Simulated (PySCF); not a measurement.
## Electronic structure of C7H9B (SMILES C=C=CBCC#CC) in real space

Input file:

```
{"job": {"kind": "uv", "xc": "CAM-B3LYP", "basis": "def2-SVPD", "nstates": 8, "ntriplets": 3}, "charge": 0, "multiplicity": 1}
C      3.588947     1.525304    -0.425328
C      2.436427     0.963965    -0.268016
C      1.291400     0.355232    -0.096069
B      1.178592    -1.146593     0.203353
C     -0.233908    -1.824407     0.440771
C     -1.383289    -0.942931     0.378837
C     -2.313599    -0.188803     0.323098
C     -3.449955     0.708775     0.258106
H      4.055857     1.603890    -1.393597
H      4.132544     1.945838     0.405145
H      0.388541     0.954107    -0.165306
H      2.141398    -1.814420     0.257798
H     -0.370718    -2.625289    -0.296344
H     -0.234332    -2.326615     1.415971
H     -3.133607     1.693943    -0.086954
H     -4.198017     0.318581    -0.432778
H     -3.903279     0.811454     1.244519
```

Run with:

```sh
OMP_NUM_THREADS=1 python probes_run.py task.json out
```

Geometry: GFN2-xTB.

All numbers below come from CAM-B3LYP/def2-SVPD, SCF density, gas phase (PySCF 2.14.0).

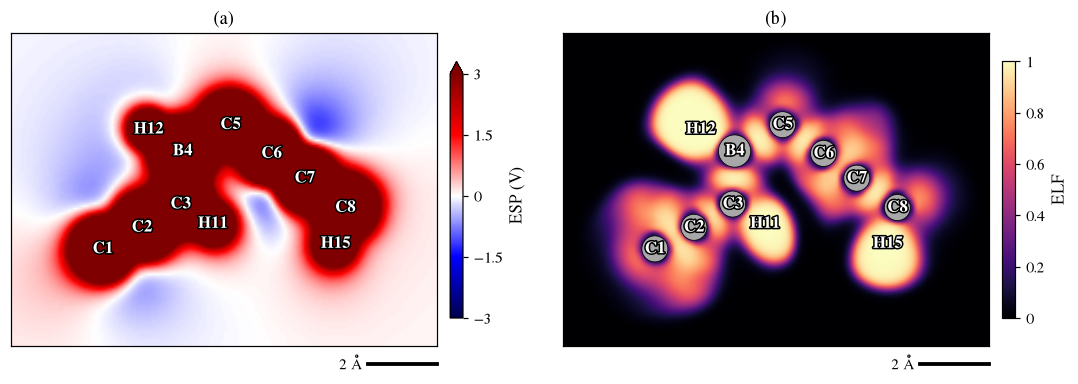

Figure 1. (a) molecular electrostatic potential; (b) electron localisation function on the plane of atoms C5, B4 and H12. Grey discs cover the atomic cores in the ELF map.

Interpret the plot.

The plane passes through C, B and H nuclei. C–C (1.20 Å): the ELF peaks at about 0.80 between the atoms (a short, multiple covalent bond). C–B (1.54 Å): the ELF peaks at about 1 between the atoms; localised, covalent bonding. C–H (1.09 Å): the ELF climbs to about 1 towards the hydrogen, as it does in any bond to H: a covalent bond by its length. C–C (1.29 Å): the ELF peaks at about 0.90 between the atoms; a short, multiple covalent bond. C–B (1.58 Å): the ELF peaks at about 1 between the atoms; a covalent bond. In this plane, outside the dense part of the molecule, the potential is most negative (−1.1 V) near C7.

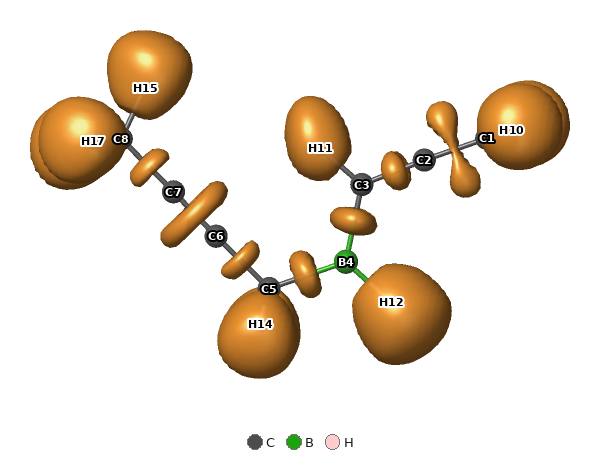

Figure 2. Isosurface of the electron localisation function at 0.85 (orange), seen across its widest extent. Core shells and regions of very low density are left out.

Identify the bonds, lone pairs and shells in this picture.

The surface consists of two regions between bonded B–C atoms (shared pairs), five regions between bonded C–C atoms (shared pairs) and nine regions around hydrogen nuclei.

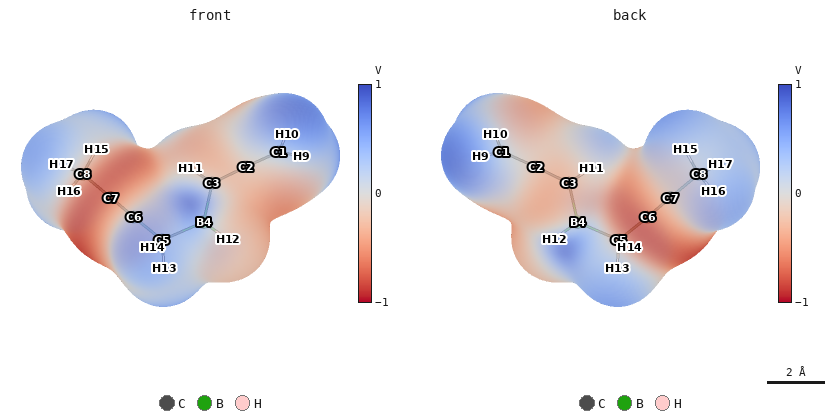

Figure 3. The electrostatic potential painted on the density surface at 0.001 e/bohr³, seen from the front and from behind; the colour scale runs from red (negative) to blue (positive).

Where is the surface potential most negative and most positive?

The most negative region (about −0.8 V) lies over C6 and C7, the most positive (about +0.8 V) over H9 and H10.

Time and hardware: the TDDFT CAM-B3LYP/def2-SVPD run behind this (17 atoms in its input) took 1.8 min of wall time on one thread of Arm Neoverse N1, with a peak memory of 1.1 GiB. The host was shared with other jobs.
